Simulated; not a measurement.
# Hf5Be2: one candidate of a structure search, part 2 of 3

Where does this trial cell of Hf5Be2 go when cell and atoms are let free?

DFT PBE, scalar-relativistic, plane waves, PAW. The steps go on from the part before.

### Step 3. Rough relaxation on the coarse mesh

Edit input.yaml of step 2 so:

```diff
@@ -26 +26,6 @@
   eigenvalues: true
+relax:
+  adjacent_minimum: "off"
+  f_tol: 0.04
+  max_steps: 70
+  cell: { stress_tol: 0.4 }
```

Command:

```bash
dft run input.yaml --threads 1 --pin off --max-ram 2560MiB --backend cpu --events-out ev --progress --plain --runs-dir out
```

Output:

```text
Warning: RAYON_NUM_THREADS=1 ignored (pool sized by the plan → 1); use --threads N
Engine: dft, x86_64-unknown-linux-gnu
Pseudopotentials: kind: paw
Pseudopotential: Hf, paw, valence charge 26, recommended cutoff 420 eV (normal), Hf.paw
Pseudopotential: Be, paw, valence charge 2, recommended cutoff 420 eV (normal), Be.paw
Functional definition: PBE
  parameter kappa = 0.804
  parameter beta = 0.06672455060314922
  exchange = pbe_x(kappa = kappa, mu = beta*pi^2/3)
  correlation = pbe_c(beta = beta)
Crystal: 7 atoms, lattice volume = 118.730 Å³
Basis set: ecut = 420 eV, 2277 PW (Γ), exchange–correlation on 80×80×80 points (8 copies of the dense FFT grid, shifted against one another)
Bands: 81, of which v1, the nominal top of the filled ones, is band 67 counted from 1 (66 counted from 0)
Symmetry: 24 space group operations
Space group: F-43m (ITA 216), of the structure as read, at distance tolerance 4.9e-5 Å
k-points: 8 of 64 (time reversal used)
Non-local potential: Hf, projectors of the file, l = 0: 3, l = 1: 2, l = 2: 2, l = 3: 3
Non-local potential: Be, projectors of the file, l = 0: 2, l = 1: 2, l = 2: 1
PAW form: soft (Blöchl's): semilocal exchange-correlation on the pseudo side does not see the compensation charge
PAW one-centre angular grid: Hf, 590 points (default); XC on 64 Gauss nodes
PAW one-centre angular grid: Be, 110 points (default); XC on 64 Gauss nodes
Initial density: superposition of atomic densities (neutral atoms: chi_scale 0, normalization atom), corrected by the library's trained network
Initial wavefunctions: pseudopotential atomic-orbital guess
Functional: x = pbe(κ = 0.804, μ = 0.2195149727645171), c = pbe(β = 0.06672455060314922)
SCF iter   1: F=—  HF=-78776.378852 eV  |F-HF|=—  |Δ(HF+E_count)|=         —  Δρ=1.30e-2  dr2=4.21e-1  ethr=1.77e-3  ⟨swp⟩=5.0  Hψ=2260  notcnv=0  defer=9
preconditioner: auto → Kerker (q_TF=auto, 2.784 Å⁻¹)  [metal: Δε(μ)=0.020 eV  Ē_g=16.940 eV  σ=0.100 eV  W_gap=0.12  n_scr=50 (ndim 8)  ℏωp=37.9 eV  f_vac=0.000  D(μ)=9.35/eV (n_scr^D=112)]
SCF iter   2: F=—  HF=-78776.320785 eV  |F-HF|=—  |Δ(HF+E_count)|=   5.81e-2  Δρ=7.11e-3  dr2=9.95e-2  ethr=3.14e-4  ⟨swp⟩=2.0  Hψ=787  notcnv=0  defer=33
SCF iter   3: F=—  HF=-78776.310535 eV  |F-HF|=—  |Δ(HF+E_count)|=   1.03e-2  Δρ=2.23e-3  dr2=9.31e-3  ethr=7.42e-5  ⟨swp⟩=2.0  Hψ=1031  notcnv=0  defer=33
SCF iter   4: F=—  HF=-78776.304771 eV  |F-HF|=—  |Δ(HF+E_count)|=   5.76e-3  Δρ=1.24e-3  dr2=2.88e-3  ethr=6.95e-6  ⟨swp⟩=2.4  Hψ=1163  notcnv=0  defer=33
SCF iter   5: F=—  HF=-78776.304310 eV  |F-HF|=—  |Δ(HF+E_count)|=   4.60e-4  Δρ=3.72e-4  dr2=2.10e-4  ethr=2.15e-6  ⟨swp⟩=2.0  Hψ=976  notcnv=0  defer=33
SCF iter   6: F=—  HF=-78776.304311 eV  |F-HF|=—  |Δ(HF+E_count)|=   5.84e-7  Δρ=1.30e-4  dr2=2.76e-5  ethr=1.56e-7  ⟨swp⟩=2.0  Hψ=1135  notcnv=0  defer=33
SCF iter   7: F=—  HF=-78776.304272 eV  |F-HF|=—  |Δ(HF+E_count)|=   3.89e-5  Δρ=9.45e-5  dr2=7.31e-6  ethr=2.06e-8  ⟨swp⟩=2.0  Hψ=1158  notcnv=0  defer=39
SCF iter   8: F=—  HF=-78776.304270 eV  |F-HF|=—  |Δ(HF+E_count)|=   2.55e-6  Δρ=2.25e-5  dr2=7.82e-7  ethr=5.46e-9  ⟨swp⟩=2.0  Hψ=1143  notcnv=0  defer=41
SCF iter   9: F=-78776.304270 eV  HF=-78776.304270 eV  |F-HF|=4.52e-8  |Δ(HF+E_count)|=   1.56e-8  Δρ=7.95e-6  dr2=7.57e-8  ethr=7.46e-11  ⟨swp⟩=9.0  Hψ=3432  notcnv=0
SCF 1 converged in 9 iterations: F = -78776.304270 eV  dr2 = 7.57e-8
relax step   1: F+E_penalty+E_count = -78776.30426951 eV  Δ(F+E_penalty+E_count) = +0.000e0 eV  max|allowed force component| = 4.747e-1 eV/Å  Δτ_max = 0.0000 Å  P = +41.981 GPa  Ω = 118.730 Å³  (9 SCF iters, dr2 threshold 1.00e-7 eV, accepted)
Crystal: 7 atoms, lattice volume = 136.993 Å³
Basis set: ecut = 420 eV, 2685 PW (Γ), exchange–correlation on 80×80×80 points (8 copies of the dense FFT grid, shifted against one another)
Initial density: handed on by an earlier stage of this run
Initial wavefunctions: those handed on with the density
iter 1 solved again at ethr=2.16e-3 eV; its pass at ethr=3.10e-3 eV (dr2=2.89e0 eV) is discarded
SCF iter   1: F=—  HF=-78779.990660 eV  |F-HF|=—  |Δ(HF+E_count)|=         —  Δρ=2.23e-2  dr2=2.89e0  ethr=2.16e-3  ⟨swp⟩=1.4  Hψ=3453  notcnv=0
preconditioner: auto → Kerker (q_TF=auto, 2.718 Å⁻¹)  [metal: Δε(μ)=0.042 eV  Ē_g=16.776 eV  σ=0.100 eV  W_gap=0.23  n_scr=58 (ndim 8)  ℏωp=35.3 eV  f_vac=0.000  D(μ)=10.09/eV (n_scr^D=112)]
SCF iter   2: F=—  HF=-78779.737420 eV  |F-HF|=—  |Δ(HF+E_count)|=   2.53e-1  Δρ=1.25e-2  dr2=9.37e-1  ethr=2.16e-3  ⟨swp⟩=1.1  Hψ=649  notcnv=0
SCF iter   3: F=—  HF=-78779.624742 eV  |F-HF|=—  |Δ(HF+E_count)|=   1.13e-1  Δρ=2.24e-3  dr2=1.37e-2  ethr=6.99e-4  ⟨swp⟩=2.5  Hψ=842  notcnv=0
SCF iter   4: F=—  HF=-78779.620537 eV  |F-HF|=—  |Δ(HF+E_count)|=   4.21e-3  Δρ=1.90e-3  dr2=7.83e-3  ethr=1.03e-5  ⟨swp⟩=2.0  Hψ=1260  notcnv=0  defer=1
SCF iter   5: F=—  HF=-78779.618459 eV  |F-HF|=—  |Δ(HF+E_count)|=   2.08e-3  Δρ=6.89e-4  dr2=1.37e-3  ethr=5.84e-6  ⟨swp⟩=2.1  Hψ=1015  notcnv=0  defer=1
SCF iter   6: F=—  HF=-78779.618133 eV  |F-HF|=—  |Δ(HF+E_count)|=   3.26e-4  Δρ=3.02e-4  dr2=2.10e-4  ethr=1.02e-6  ⟨swp⟩=2.0  Hψ=1151  notcnv=0  defer=1
SCF iter   7: F=—  HF=-78779.618075 eV  |F-HF|=—  |Δ(HF+E_count)|=   5.80e-5  Δρ=2.02e-4  dr2=4.57e-5  ethr=1.57e-7  ⟨swp⟩=2.0  Hψ=988  notcnv=0  defer=1
SCF iter   8: F=—  HF=-78779.618071 eV  |F-HF|=—  |Δ(HF+E_count)|=   3.86e-6  Δρ=5.26e-5  dr2=2.53e-6  ethr=3.41e-8  ⟨swp⟩=2.0  Hψ=1150  notcnv=0  defer=1
SCF iter   9: F=-78779.618072 eV  HF=-78779.618072 eV  |F-HF|=1.84e-7  |Δ(HF+E_count)|=   1.07e-6  Δρ=1.16e-5  dr2=1.75e-7  ethr=5.22e-10  ⟨swp⟩=10.1  Hψ=3457  notcnv=0
SCF 2 converged in 9 iterations: F = -78779.618072 eV  dr2 = 1.75e-7
relax step   2: F+E_penalty+E_count = -78779.61807216 eV  Δ(F+E_penalty+E_count) = -3.314e0 eV  max|allowed force component| = 9.142e-1 eV/Å  Δτ_max = 0.0098 Å  P = +19.646 GPa  Ω = 136.993 Å³  energy of the carried Pulay correction = -8.525e-3 eV  (9 SCF iters, dr2 threshold 7.00e-7 eV, accepted)
Crystal: 7 atoms, lattice volume = 156.996 Å³
Basis set: ecut = 420 eV, 3119 PW (Γ), exchange–correlation on 80×80×80 points (8 copies of the dense FFT grid, shifted against one another)
iter 1 solved again at ethr=1.98e-3 eV; its pass at ethr=3.10e-3 eV (dr2=2.65e0 eV) is discarded
SCF iter   1: F=—  HF=-78781.621640 eV  |F-HF|=—  |Δ(HF+E_count)|=         —  Δρ=1.98e-2  dr2=2.65e0  ethr=1.98e-3  ⟨swp⟩=1.1  Hψ=3476  notcnv=0
preconditioner: auto → Kerker (q_TF=auto, 2.657 Å⁻¹)  [metal: Δε(μ)=0.023 eV  Ē_g=16.663 eV  σ=0.100 eV  W_gap=0.13  n_scr=58 (ndim 8)  ℏωp=33.0 eV  f_vac=0.000  D(μ)=11.10/eV (n_scr^D=112)]
SCF iter   2: F=—  HF=-78781.359521 eV  |F-HF|=—  |Δ(HF+E_count)|=   2.62e-1  Δρ=1.13e-2  dr2=8.73e-1  ethr=1.98e-3  ⟨swp⟩=1.8  Hψ=672  notcnv=0
SCF iter   3: F=—  HF=-78781.241770 eV  |F-HF|=—  |Δ(HF+E_count)|=   1.18e-1  Δρ=1.61e-3  dr2=8.91e-3  ethr=6.51e-4  ⟨swp⟩=2.6  Hψ=869  notcnv=0  defer=4
SCF iter   4: F=—  HF=-78781.241260 eV  |F-HF|=—  |Δ(HF+E_count)|=   5.10e-4  Δρ=1.10e-3  dr2=2.97e-3  ethr=6.65e-6  ⟨swp⟩=2.0  Hψ=1245  notcnv=0  defer=4
SCF iter   5: F=—  HF=-78781.240099 eV  |F-HF|=—  |Δ(HF+E_count)|=   1.16e-3  Δρ=4.27e-4  dr2=7.04e-4  ethr=2.21e-6  ⟨swp⟩=2.0  Hψ=1148  notcnv=0  defer=4
SCF iter   6: F=—  HF=-78781.239962 eV  |F-HF|=—  |Δ(HF+E_count)|=   1.37e-4  Δρ=1.57e-4  dr2=9.27e-5  ethr=5.25e-7  ⟨swp⟩=2.0  Hψ=983  notcnv=0  defer=4
SCF iter   7: F=—  HF=-78781.239967 eV  |F-HF|=—  |Δ(HF+E_count)|=   5.27e-6  Δρ=1.12e-4  dr2=2.57e-5  ethr=6.92e-8  ⟨swp⟩=2.0  Hψ=1148  notcnv=0  defer=4
SCF iter   8: F=—  HF=-78781.239958 eV  |F-HF|=—  |Δ(HF+E_count)|=   8.40e-6  Δρ=2.42e-5  dr2=1.39e-6  ethr=1.91e-8  ⟨swp⟩=2.5  Hψ=1117  notcnv=0  defer=4
SCF iter   9: F=-78781.239958 eV  HF=-78781.239958 eV  |F-HF|=1.52e-8  |Δ(HF+E_count)|=   5.29e-7  Δρ=9.19e-6  dr2=1.47e-7  ethr=5.22e-10  ⟨swp⟩=8.6  Hψ=2852  notcnv=0
SCF 3 converged in 9 iterations: F = -78781.239958 eV  dr2 = 1.47e-7
relax step   3: F+E_penalty+E_count = -78781.23995793 eV  Δ(F+E_penalty+E_count) = -1.622e0 eV  max|allowed force component| = 9.776e-2 eV/Å  Δτ_max = 0.0270 Å  P = +6.158 GPa  Ω = 156.996 Å³  energy of the carried Pulay correction = -1.658e-2 eV  (9 SCF iters, dr2 threshold 7.00e-7 eV, accepted)
[... 14 lines left out ...]
relax step   4: F+E_penalty+E_count = -78781.47725009 eV  Δ(F+E_penalty+E_count) = -2.373e-1 eV  max|allowed force component| = 6.181e-2 eV/Å  Δτ_max = 0.0040 Å  P = +0.861 GPa  Ω = 168.133 Å³  energy of the carried Pulay correction = -2.059e-2 eV  (9 SCF iters, dr2 threshold 7.00e-7 eV, accepted)
[... 11 lines left out ...]
relax step   5: F+E_penalty+E_count = -78781.48270721 eV  Δ(F+E_penalty+E_count) = -5.457e-3 eV  max|allowed force component| = 5.535e-3 eV/Å  Δτ_max = 0.0029 Å  P = +0.007 GPa  Ω = 170.132 Å³  energy of the carried Pulay correction = -2.127e-2 eV  (6 SCF iters, dr2 threshold 7.00e-7 eV, accepted)
[... 13 lines left out ...]
relax step   6: F+E_penalty+E_count = -78781.55852888 eV  Δ(F+E_penalty+E_count) = -7.582e-2 eV  max|allowed force component| = 1.374e-2 eV/Å  Δτ_max = 0.0000 Å  P = +0.847 GPa  Ω = 170.132 Å³  stress off target by 8.47e-1 GPa  SCF on the basis re-selected at this cell (its energy is not comparable with the rows above)  (8 SCF iters)
[... 11 lines left out ...]
relax step   7: F+E_penalty+E_count = -78781.56425986 eV  Δ(F+E_penalty+E_count) = -5.731e-3 eV  max|allowed force component| = 1.377e-3 eV/Å  Δτ_max = 0.0011 Å  P = +0.142 GPa  Ω = 172.114 Å³  energy of the carried Pulay correction = -4.138e-4 eV  (6 SCF iters, dr2 threshold 7.00e-7 eV, accepted)
iter 1 solved again at ethr=3.32e-6 eV; its pass at ethr=3.10e-3 eV (dr2=4.45e-3 eV) is discarded
SCF iter   1: F=—  HF=-78781.564596 eV  |F-HF|=—  |Δ(HF+E_count)|=         —  Δρ=2.00e-5  dr2=4.00e-7  ethr=3.32e-6  ⟨swp⟩=2.1  Hψ=3366  notcnv=0
eigensolver tolerance schedule: the retry pair's looser diagonalisation over-reported the residual by 11127.73 of it (diagonalisation noise at an unbounded share of the residual, at the tolerance the schedule requests for it); recorded, not acted on — ethr = c·dr2/N_el stays at c = 1.0e-1
preconditioner: auto → Kerker (q_TF=auto, 2.617 Å⁻¹)  [metal: Δε(μ)=0.028 eV  Ē_g=16.530 eV  σ=0.100 eV  W_gap=0.15  n_scr=58 (ndim 8)  ℏωp=31.5 eV  f_vac=0.000  D(μ)=13.13/eV (n_scr^D=168)]
SCF iter   2: F=—  HF=-78781.564759 eV  |F-HF|=—  |Δ(HF+E_count)|=   1.63e-4  Δρ=1.60e-5  dr2=3.17e-7  ethr=2.99e-10  ⟨swp⟩=3.4  Hψ=1715  notcnv=0
SCF iter   3: F=—  HF=-78781.564759 eV  |F-HF|=—  |Δ(HF+E_count)|=   5.33e-8  Δρ=9.23e-6  dr2=1.32e-7  ethr=2.37e-10  ⟨swp⟩=2.0  Hψ=1079  notcnv=0
SCF iter   4: F=—  HF=-78781.564759 eV  |F-HF|=—  |Δ(HF+E_count)|=   2.15e-8  Δρ=2.31e-6  dr2=1.53e-8  ethr=9.85e-11  ⟨swp⟩=2.0  Hψ=1144  notcnv=0
SCF iter   5: F=—  HF=-78781.564759 eV  |F-HF|=—  |Δ(HF+E_count)|=   2.10e-9  Δρ=1.38e-6  dr2=5.47e-9  ethr=1.14e-11  ⟨swp⟩=2.0  Hψ=1057  notcnv=0
SCF iter   6: F=-78781.564759 eV  HF=-78781.564759 eV  |F-HF|=2.44e-9  |Δ(HF+E_count)|=  1.46e-10  Δρ=5.72e-7  dr2=7.91e-10  ethr=3.34e-12  ⟨swp⟩=5.4  Hψ=2274  notcnv=0
SCF 8 converged in 6 iterations: F = -78781.564759 eV  dr2 = 7.91e-10
relax step   8: F+E_penalty+E_count = -78781.56475914 eV  Δ(F+E_penalty+E_count) = -4.993e-4 eV  max|allowed force component| = 1.600e-3 eV/Å  Δτ_max = 0.0000 Å  P = +0.140 GPa  Ω = 172.114 Å³  stress off target by 1.40e-1 GPa  SCF on the basis re-selected at this cell (its energy is not comparable with the rows above)  (6 SCF iters)
basis re-selected at this cell: Δ(F+E_penalty+E_count) = -4.993e-4 eV, ΔP = -0.002 GPa vs the last step (what re-selecting the basis moved, of the pressure what is left beyond the Pulay correction that the steps carried, after the strain that the cell walked since its last selection, with what the two solves' SCF thresholds leave and, on support functions, any second-order correction that the steps lacked; it is no measure of the basis error at this ecutwfc). This SCF's stress stands 1.40e-1 GPa from its target on what of the cell is left free (relax.cell.stress_tol is 4.00e-1 GPa) and its largest allowed force component is 1.60e-3 eV/Å (relax.f_tol is 4.00e-2 eV/Å): within both
SCF converged after 6 iterations
Free energy (F): -78781.564759 eV
Harris-Foulkes:  -78781.564759 eV  (|F-HF|=2.44e-9)
Internal energy: -78781.499129 eV  (E = F + TS)
E sigma→0 (E₀):  -78781.531944 eV
Entropy (-TS):   -0.065630 eV (-9.376 meV/atom)
Fermi energy:    12.475412 eV
--- Per-component energies (eV) ---
  E_band       = -731.593194
  E_kinetic    = 2153.323673
  E_local      = -34370.824166  (includes V_loc(G=0)·N_el)
  E_nonlocal   = -6210.580266
  E_hartree    = 15975.120074
  E_xc         = -1531.722790
  E_vxc        = -1361.449635  (∫ρ·V_xc dr)
  E_paw        = -34757.863095  (= ΣΔE_a)
  E_vpaw       = 7107.693528  (= ΣTr[D̂ρ^β])
  E_aug_tail   = -0.000007  (compensation charges beyond the density's cutoff)
  E_ewald      = -20038.952552
  E_smearing   = -0.065630  (= −TS)
  E_closure    = -0.000000  (closes the sum)
  Σ components = -78781.564759   (vs F -78781.564759, Δ=0.00e0)
--- Forces (eV/Å), atoms counted from 1 ---
  atom   1  Hf    -0.00159994    -0.00159994    -0.00159994
  atom   2  Hf     0.00159994     0.00159994    -0.00159994
  atom   3  Hf     0.00159994    -0.00159994     0.00159994
  atom   4  Hf    -0.00159994     0.00159994     0.00159994
  atom   5  Hf    -0.00000000    -0.00000000     0.00000000
  atom   6  Be    -0.00000000     0.00000000     0.00000000
  atom   7  Be    -0.00000000     0.00000000     0.00000000
  max |Σ_I F_I| component: 9.91e-17 eV/Å
--- Stress (GPa, compression-positive) ---
        0.139662       0.000000       0.000000
        0.000000       0.139662       0.000000
        0.000000       0.000000       0.139662
  P = ⅓ Tr σ = 0.1397 GPa (1.397 kbar)
--- Band table (eV; the first three rows and the last of 8) ---
  k-point 0: bands = ["-50.4818", "-49.1628", "-49.0522", "-49.0522", "-49.0522", "-19.0027", "-19.0027", "-19.0027", "-18.6495", "-18.1189", "-18.1189", "-18.1189", "-17.9533", "-17.9533", "-17.5341", "-17.5341", "-17.5341", "-17.3818", "-17.3818", "-17.3818", "-0.4687", "-0.4687", "-0.4687", "-0.4570", "-0.4570", "-0.4570", "-0.4423", "0.8769", "0.8975", "0.8975", "0.8975", "0.9027", "0.9027", "0.9027", "0.9038", "0.9038", "0.9057", "0.9152", "0.9152", "0.9152", "0.9275", "0.9335", "0.9335", "0.9335", "0.9751", "0.9751", "0.9786", "0.9786", "0.9786", "0.9799", "0.9799", "0.9799", "1.0103", "1.0103", "1.0103", "6.1521", "8.8506", "9.8746", "9.8746", "9.8746", "11.2318", "11.2318", "11.2318", "12.2751", "12.2751", "12.3614", "12.3614", "12.3614", "12.6995", "13.5055", "13.5055", "14.6648", "15.5749", "15.5749", "15.5749", "15.9491", "15.9491", "15.9491", "16.1485", "16.1485", "16.4845"]
  k-point 1: bands = ["-50.4818", "-49.1608", "-49.0542", "-49.0522", "-49.0522", "-19.0028", "-19.0028", "-19.0017", "-18.6121", "-18.1054", "-18.1004", "-18.1004", "-17.9434", "-17.9434", "-17.5561", "-17.5561", "-17.5341", "-17.4441", "-17.3910", "-17.3910", "-0.4686", "-0.4686", "-0.4686", "-0.4570", "-0.4570", "-0.4570", "-0.4423", "0.8790", "0.8984", "0.8997", "0.8997", "0.9027", "0.9027", "0.9039", "0.9061", "0.9061", "0.9068", "0.9152", "0.9188", "0.9188", "0.9267", "0.9309", "0.9342", "0.9342", "0.9719", "0.9719", "0.9745", "0.9768", "0.9768", "0.9782", "0.9794", "0.9794", "1.0029", "1.0029", "1.0103", "6.6001", "8.9968", "9.8356", "10.0586", "10.0586", "10.5571", "11.5424", "11.5424", "11.9620", "12.1935", "12.1935", "12.5580", "12.5580", "13.0333", "13.2276", "13.2276", "14.3276", "15.0842", "15.0842", "15.1355", "15.6077", "15.6077", "15.9945", "16.0062", "16.0062", "16.3850"]
  k-point 2: bands = ["-50.4818", "-49.1587", "-49.0564", "-49.0522", "-49.0522", "-19.0029", "-19.0029", "-19.0007", "-18.5732", "-18.0857", "-18.0824", "-18.0824", "-17.9292", "-17.9292", "-17.5836", "-17.5836", "-17.5341", "-17.5140", "-17.3985", "-17.3985", "-0.4686", "-0.4686", "-0.4686", "-0.4571", "-0.4571", "-0.4570", "-0.4423", "0.8810", "0.8998", "0.9012", "0.9012", "0.9031", "0.9031", "0.9053", "0.9076", "0.9086", "0.9086", "0.9158", "0.9240", "0.9240", "0.9257", "0.9282", "0.9356", "0.9356", "0.9668", "0.9668", "0.9688", "0.9754", "0.9754", "0.9778", "0.9787", "0.9787", "0.9953", "0.9953", "1.0103", "7.3831", "8.4825", "9.8431", "10.2578", "10.2578", "11.0274", "11.1555", "11.9103", "11.9103", "12.1959", "12.2563", "12.2563", "12.7581", "12.7581", "13.0329", "13.0329", "14.3736", "14.3736", "14.5613", "14.8636", "14.8636", "15.2237", "15.8999", "15.8999", "16.1082", "16.2926"]
  k-point 7: bands = ["-50.4818", "-49.1572", "-49.0579", "-49.0522", "-49.0522", "-19.0027", "-19.0024", "-19.0008", "-18.5408", "-18.0968", "-18.0734", "-18.0441", "-17.9422", "-17.9181", "-17.5872", "-17.5721", "-17.5654", "-17.5042", "-17.4331", "-17.4284", "-0.4686", "-0.4685", "-0.4685", "-0.4571", "-0.4571", "-0.4570", "-0.4422", "0.8831", "0.9006", "0.9024", "0.9029", "0.9034", "0.9034", "0.9056", "0.9068", "0.9092", "0.9147", "0.9184", "0.9224", "0.9237", "0.9253", "0.9287", "0.9349", "0.9369", "0.9655", "0.9674", "0.9683", "0.9697", "0.9756", "0.9760", "0.9760", "0.9793", "0.9940", "0.9974", "0.9983", "8.4118", "8.5514", "9.3224", "9.4181", "11.0272", "11.1726", "11.2405", "11.6628", "11.7746", "11.7830", "11.9618", "12.2722", "12.8156", "13.0389", "13.3099", "13.5311", "13.5491", "13.9759", "14.0350", "14.3294", "15.1946", "15.5707", "15.6638", "16.2224", "16.4291", "16.5602"]
--- Relaxed structure (6 steps of the walk, 6 accepted, 2 SCFs on fresh bases) ---
  F+E_penalty+E_count = -78781.56475914 eV   max|allowed force component| = 1.600e-3 eV/Å   (the final SCF, on the basis selected at the relaxed cell)
  cell:  # Å, volume = 172.1135 Å³
    - [1.6712820267897538e-32, 4.414975927268903, 4.414975927268903]
    - [4.414975927268903, 8.254502693290861e-33, 4.414975927268903]
    - [4.414975927268903, 4.414975927268903, -1.7324264911844988e-33]
  atoms:
    - { symbol: Hf, position: [0.8611555113073197, 0.8611555113073197, 0.8611555113073197] }
    - { symbol: Hf, position: [0.8611555113073197, 0.8611555113073197, 0.4165334660780413] }
    - { symbol: Hf, position: [0.8611555113073197, 0.4165334660780413, 0.8611555113073197] }
    - { symbol: Hf, position: [0.4165334660780413, 0.8611555113073197, 0.8611555113073197] }
    - { symbol: Hf, position: [0.5, 0.5, 0.5] }
    - { symbol: Be, position: [0.25, 0.25, 0.25] }
    - { symbol: Be, position: [1.1734445151371733e-17, 1.1722533917356224e-17, 1.2103693405852388e-17] }
```

Wall time 25 s (1 thread of AMD EPYC 9R45 (Zen 5), shared host); peak memory 0.52 GiB.

The steps of the relaxation:

| step | E - E(step 1) (eV/cell) | largest force component (eV/Å) | pressure (GPa) | volume (Å³) |
| --- | --- | --- | --- | --- |
| 1 | 0.0000 | 0.4747 | 41.98 | 118.73 |
| 2 | -3.3138 | 0.9142 | 19.65 | 136.99 |
| 3 | -4.9357 | 0.0978 | 6.16 | 157.00 |
| 4 | -5.1730 | 0.0618 | 0.86 | 168.13 |
| 5 | -5.1784 | 0.0055 | 0.01 | 170.13 |
| 6 | -5.2543 | 0.0137 | 0.85 | 170.13 |
| 7 | -5.2600 | 0.0014 | 0.14 | 172.11 |
| 8 | -5.2605 | 0.0016 | 0.14 | 172.11 |

Step 1 is the start. Steps 6, 8 each repeat the geometry before them on a plane-wave basis chosen anew, so the energy can jump there without any move.

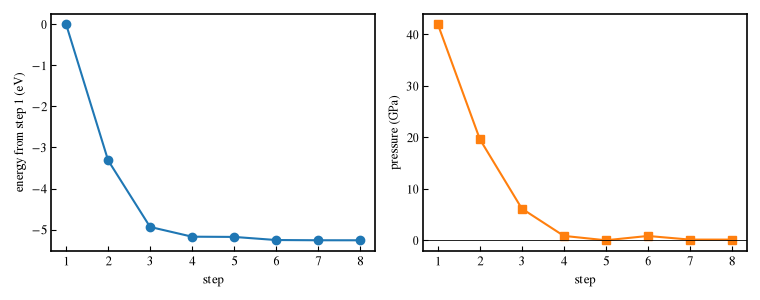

Energy and pressure along the relaxation.

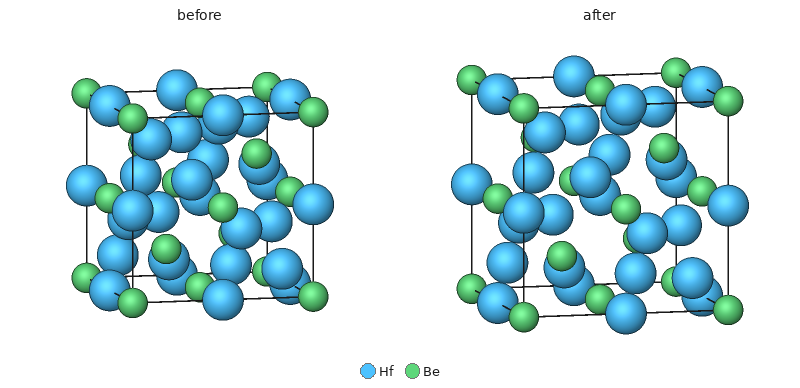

Before and after, at one scale.

Lengths and angles in the start's conventional setting:

|  | before | after | change |
| --- | --- | --- | --- |
| a (Å) | 7.802 | 8.830 | +13.2 % |
| b (Å) | 7.802 | 8.830 | +13.2 % |
| c (Å) | 7.802 | 8.830 | +13.2 % |
| volume (Å³/atom) | 16.96 | 24.59 | +45.0 % |
| shortest distance (Å) | 1.851 | 2.123 | +14.7 % |
| space group (0.01 Å) | F-43m | F-43m | same |

The run keeps the 24 symmetry operations of the start, so it could not have lowered the symmetry.

(Continued in part 3 of 3.)
